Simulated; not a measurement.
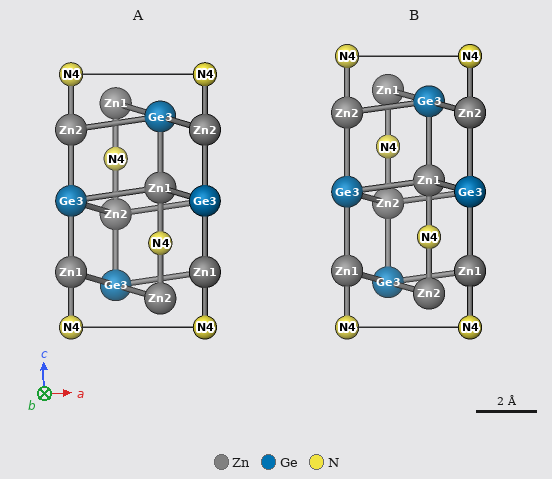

Two geometries of crystalline Zn$_{2}$GeN (a generated structure, set up in R-3m) (coarse preliminary run), drawn at one scale. One is the start of a relaxation, the other its converged end. Style: ball-and-stick. Shown: the conventional cell (3 times the calculation's cell), along the b axis. Lengths and directions refer to the drawn axes.

Theory: DFT PBE, scalar-relativistic, plane waves, PAW. (plane-wave cutoff 420 eV; k-point mesh 6 × 6 × 6; occupations gaussian; smearing width 0.1 eV; no spin polarisation; cell and atoms relaxed; force threshold 0.04 eV/Å; at most 70 steps)

Which one is relaxed?

Structure A is the relaxed one. The largest moves relative to the cell, 0.091 Å, are those of Zn1 and Zn2. Zn1 goes along +c. N and Ge stay in place. The volume changes by +10.5 %, with a = b 4.735 → 5.153 Å (+8.8 %), c 9.053 → 8.444 Å (−6.7 %). Some distances before and after: Zn1–Ge3 2.642 → 2.374 Å, Zn1–Ge3 (another image) 2.759 → 3.008 Å, Zn1–N4 1.885 → 1.848 Å. The space group stays R-3m (No. 166). The energy falls by 0.371 eV per cell of the calculation in 6 accepted moves (8 points after the start). The largest force component goes from 0.84 to 0.0053 eV/Å. The pressure goes from 3.49 to 0.11 GPa. At 2 points the geometry stayed and the basis and grid were re-selected for the new cell (energy shift of 21.7 meV per cell of the calculation at most each time).

Timing: the PBE cell relaxation behind this (4 atoms in its input) took 37 s of wall time on one thread of Arm Neoverse V1, with a peak memory of 0.37 GiB. Command: `dft run input.yaml --threads 1 --pin off --max-ram 2560MiB --backend cpu --events-out ev --progress --plain --runs-dir out`. The host was shared with other jobs. The program was a development build.
